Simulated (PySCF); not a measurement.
## C2H4F2: EOM-CCSD calculation

System: C2H4F2, SMILES CC(F)F.
Method: EOM-CCSD/cc-pVTZ, vertical, frozen core, gas phase (PySCF 2.14.0).

The geometry comes from this level: PBE0-D3(BJ)/def2-TZVP.

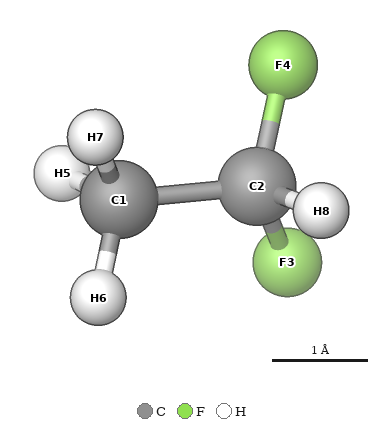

*The input geometry (ball-and-stick view, seen at a tilt; atoms are numbered from 1 in the order of the input).*

## The input
```
{"job": {"kind": "eom", "basis": "cc-pVTZ", "nip": 8}, "charge": 0, "multiplicity": 1}
C     -1.403791    -0.307667     0.303116
C      0.064747    -0.022450     0.364362
F      0.753951    -0.929985    -0.378866
F      0.328490     1.204536    -0.161005
H     -1.738648    -0.264028    -0.734137
H     -1.605872    -1.300421     0.706294
H     -1.948954     0.432914     0.889215
H      0.480997    -0.043169     1.376960
```

The first line tells a small driver script what to run in PySCF; the rest is the geometry in Å.

Machine: 4 threads of Intel Xeon @ 2.90GHz (Ice Lake), 64 GiB of memory available, shared host.

## Log
```
E(HF) = -277.0548628101
E(MP2) = -277.9005795094
E(CCSD) = -277.9219764365
T1 diagnostic = 0.0105

EOM-IP-CCSD (eV)   Koopmans (eV)
  12.6842      13.9719
  14.2717      15.4916
  14.3709      15.2970
  14.8912      16.9513
  15.1750      16.7219
  15.6613      17.9616
  17.6072      19.6947
  18.6937      20.4690
```

## Summary

| quantity | value |
| --- | --- |
| outcome | converged |
| Hartree–Fock energy | −277.054863 hartree |
| MP2 energy | −277.900580 hartree |
| CCSD energy | −277.921976 hartree |
| T1 diagnostic | 0.010 |
| wall time | 3.1 min (CPU time 5.8 min) |
| peak memory | 5.6 GiB |
